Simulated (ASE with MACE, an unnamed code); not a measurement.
# TiCl4 on hydroxylated HfO2(111): reaction energies

Which steps of the reaction of TiCl4 with hydroxylated HfO2(111) release energy, and how far does that hang on the level of theory?

Calculated with the unnamed code: Kohn-Sham DFT, PBE+D3(BJ), PAW (set soft_2), plane waves; cutoff 420 eV, fermi-dirac smearing of 0.025 eV (for the slabs). Every cell is relaxed with this functional, then solved at fixed geometry with r2SCAN+D4, PBE+D3(BJ) on a denser mesh, PBE and RPBE+D3(BJ). Cutoffs: 420 eV for PBE+D3(BJ), PBE and RPBE+D3(BJ); 500 eV for r2SCAN+D4.

**The cells**

The cell holds 63 atoms: 18 Hf, 39 O and 6 H. Cell: a = 10.776 Å, b = 10.776 Å, c = 22.312 Å, α = 90.0°, β = 90.0°, γ = 120.0°. It derives from HfO2 (hydroxylated HfO2(111)). The starting structure: Fluorite-type HfO2(111), 3 x 3 cells, two O-Hf-O trilayers, three waters split on the upper face (lattice constants typed as starting values near PBE's), about 15 Å of vacuum, lower atoms held. Vacuum lies along c. 27 atoms are held.

- TiCl4 on hydroxylated HfO2(111): one whole molecule of TiCl4 lowered over an O-H group, eased by MACE.
- TiCl4 after losing HCl on hydroxylated HfO2(111): the H of one O-H group replaced by the Ti fragment of TiCl4 less one ligand, eased by MACE.
- TiCl4 fragment with one ligand changed to OH on hydroxylated HfO2(111): the bound fragment with one more ligand replaced by OH, eased by MACE.

Molecules sit alone in boxes of 12 to 15 Å, at Γ at every level, with a smearing of 0.01 eV.

The input of the single point on the relaxed bare surface:

```yaml
crystal:
  lattice:
    - [10.77631, 0.0, 0.0]
    - [-5.38815, 9.33256, 0.0]
    - [0.0, 0.0, 22.31226]
  atoms:
    - { symbol: Hf, position: [0.99101, 0.00266, 0.07846] }
    - { symbol: O, position: [0.00864, 0.01297, 0.17073] }
    - { symbol: Hf, position: [0.2364, 0.12802, 0.20296] }
    - { symbol: O, position: [0.23657, 0.1102, 0.10504] }
    [... 57 atom lines left out ...]
    - { symbol: H, position: [0.55071, 0.86426, 0.32835] }
    - { symbol: H, position: [0.76207, 0.9227, 0.29262] }
kpoints:
  mp_grid: { grid: [1, 1, 1] }
hamiltonian:
  xc: pbe
  dispersion: d3bj
scf:
  occupations: { method: fermi_dirac, width: 0.025 }
output:
  forces: true
  populations: true
  dos:
    method: { smearing: { sigma: 0.08 } }
    de: 0.1
    projected:
      site_lists:
        H: [H]
        Hf: [Hf]
        O: [O]
        slab: [... 63 sites ...]
  eigenvalues: true
  write_density: true
  write_potential: true
  volumetric_format: npy
```

| cell | formula | k-mesh | relaxation steps | gain on relaxing (eV) | free energy, PBE+D3(BJ) (eV) | Kohn-Sham gap (eV) | time of its runs on this page |
| --- | --- | --- | --- | --- | --- | --- | --- |
| hydroxylated HfO2(111) | Hf18H6O39 | 1×1×1 | 8 | 0.09 | -305305.346 | 4.23 | 33 s |
| TiCl4 on hydroxylated HfO2(111) | Hf18TiH6Cl4O39 | 1×1×1 | 20 | 0.47 | -312132.070 | 2.89 | 46 s |
| TiCl4 after losing HCl on hydroxylated HfO2(111) | Hf18TiH5Cl3O39 | 1×1×1 | 18 | 0.21 | -311035.592 | 3.29 | 43 s |
| TiCl4 fragment with one ligand changed to OH on hydroxylated HfO2(111) | Hf18TiH6Cl2O40 | 1×1×1 | 14 | 0.21 | -310538.250 | 3.46 | 36 s |
| H2O | H2O | 1×1×1 | 4 | 0.15 | -599.231 | 6.23 | 14 s |
| HCl | HCl | 1×1×1 | 4 | 0.03 | -1096.239 | 6.80 | 12 s |
| TiCl4 | TiCl4 | 1×1×1 | 3 | 0.03 | -6825.915 | 3.66 | 14 s |

The gap is that between the highest filled and lowest empty Kohn-Sham level; a dash marks none computed or no clear gap.

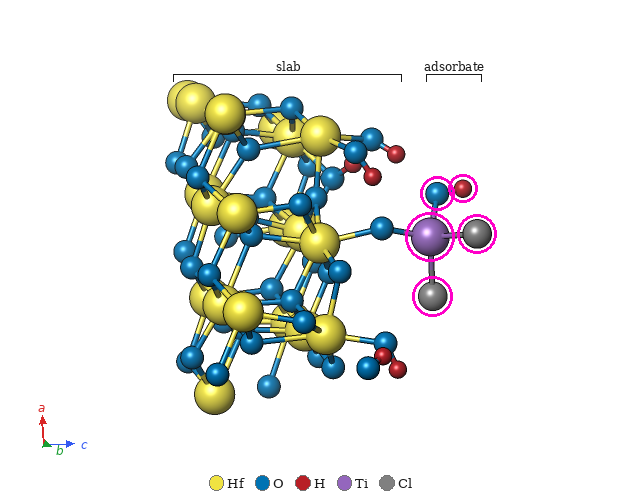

TiCl4 fragment with one ligand changed to OH on hydroxylated HfO2(111), relaxed; added atoms are ringed. Some periodic images of atoms are drawn too.

**Reaction energies**

Products less reactants, from the free energies above and their like at the other levels, in eV; negative values release energy:

| change | PBE+D3(BJ) | r2SCAN+D4 | PBE+D3(BJ), denser mesh | PBE | RPBE+D3(BJ) |
| --- | --- | --- | --- | --- | --- |
| adsorption of TiCl4 | -0.81 | -0.74 | -0.81 | -0.15 | -1.19 |
| ligand exchange: surface + TiCl4 → bound fragment + HCl | -0.57 | -0.49 | -0.57 | -0.15 | -0.64 |
| co-reactant step: bound fragment + H2O → OH + HCl | 0.33 | 0.32 | 0.33 | 0.26 | 0.56 |

Worked for the first row at PBE+D3(BJ): (-312132.070) − (-305305.346) − (-6825.915) = -0.809 eV (from unrounded energies).

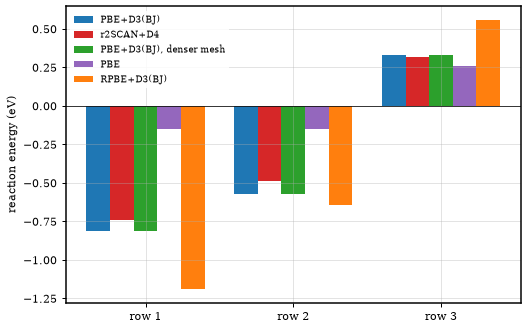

Reaction energies by row of the table and level of theory.

**What the relaxations did**

Bonds are pairs closer than 1.18 times the sum of covalent radii, pairs of two metal atoms left out; a bond counts as made or broken only if it crosses from under that bound to over 1.3 times, or back. All concern the added atoms.

| cell | bonds to the surface at the end | nearest contact (Å) | made in DFT | broken in DFT | largest move (Å) |
| --- | --- | --- | --- | --- | --- |
| TiCl4 on hydroxylated HfO2(111) | 1 O–Ti | Ti–O 2.16 | 1 O–Ti | none | 1.83 |
| TiCl4 after losing HCl on hydroxylated HfO2(111) | 1 O–Ti | Ti–O 1.73 | none | none | 1.39 |
| TiCl4 fragment with one ligand changed to OH on hydroxylated HfO2(111) | 1 O–Ti | Ti–O 1.74 | none | none | 1.64 |

**Findings**

Row 1 releases 0.81 eV at PBE+D3(BJ). The molecule stays whole and bonds to the surface (its most stretched bond, Cl–Ti, goes from 2.18 Å in the gas to 2.26 Å). At the same geometries the levels give -1.19 (RPBE+D3(BJ)) to -0.15 eV (PBE), the denser mesh leaves it within 0.01 eV and the D3 term supplies -0.66 eV of it. Row 2 releases 0.57 eV at PBE+D3(BJ). At the same geometries the levels give -0.64 (RPBE+D3(BJ)) to -0.15 eV (PBE), the denser mesh leaves it within 0.01 eV and the D3 term supplies -0.42 eV of it. Row 3 costs 0.33 eV at PBE+D3(BJ). At the same geometries the levels give 0.26 (PBE) to 0.56 eV (RPBE+D3(BJ)), the denser mesh leaves it within 0.01 eV and the D3 term supplies +0.08 eV of it. Counted from the adsorbed state, the exchange costs 0.24 eV, with the by-product taken away as gas.

Limits: These are static energies with no barriers, zero-point energy or heat. Where a gas molecule is taken up, its entropy is lost, which at room temperature and above is worth several tenths of an eV to over 1 eV a molecule and isn't counted. All slabs, the starting one too, were first eased by a machine-learned potential, and one starting arrangement a cell was relaxed; others may lie lower. Only one face is changed, and the cells carry no dipole correction. Levels with D3 or D4 differ in the size of their dispersion terms as well as in the functional. Spin–orbit coupling is left out, which matters for the levels of the heavy elements. In some runs the program notes that the exchange-correlation potential is rough where the density is thin.

Measured cost of this study's runs, whether or not they are used above, on shared hosts:

| program | run | level | atoms | k-mesh | cutoff | hardware | runs | wall time |
| --- | --- | --- | --- | --- | --- | --- | --- | --- |
| unnamed code | SCF | PBE+D3(BJ) | 2 to 68 | 1×1×1 to 2×2×1 | 420 eV | 1 × NVIDIA H100 80GB HBM3 with 6 threads of AMD EPYC 7R13 (Zen 3) | 8 | 1.7 to 3.8 s each |
| unnamed code | relaxation of atoms | PBE+D3(BJ) | 2 to 68 | 1×1×1 | 420 eV | 1 × NVIDIA H100 80GB HBM3 with 6 threads of AMD EPYC 7R13 (Zen 3) | 7 | 2.4 to 27 s each |
| unnamed code | SCF and DOS | PBE+D3(BJ) | 2 to 68 | 1×1×1 | 420 eV | 1 × NVIDIA H100 80GB HBM3 with 6 threads of AMD EPYC 7R13 (Zen 3) | 7 | 2.1 to 4.6 s each |
| unnamed code | SCF | r2SCAN+D4 | 2 to 68 | 1×1×1 | 500 eV | 1 × NVIDIA H100 80GB HBM3 with 6 threads of AMD EPYC 7R13 (Zen 3) | 7 | 2.2 to 5.8 s each |
| unnamed code | SCF | PBE | 2 to 68 | 1×1×1 | 420 eV | 1 × NVIDIA H100 80GB HBM3 with 6 threads of AMD EPYC 7R13 (Zen 3) | 7 | 1.6 to 3.4 s each |
| unnamed code | SCF | RPBE+D3(BJ) | 2 to 68 | 1×1×1 | 420 eV | 1 × NVIDIA H100 80GB HBM3 with 6 threads of AMD EPYC 7R13 (Zen 3) | 7 | 1.7 to 2.8 s each |

[Logs are printed without paths, hosts, clocks, repeated set-up lines and the standing remarks that a program may print on its own settings, such as how far it seeks lower states.]

[Hosts, paths, dates, database ids (printed as entryN), source tags and the programs' standing remarks are cut or masked in the printed files.]
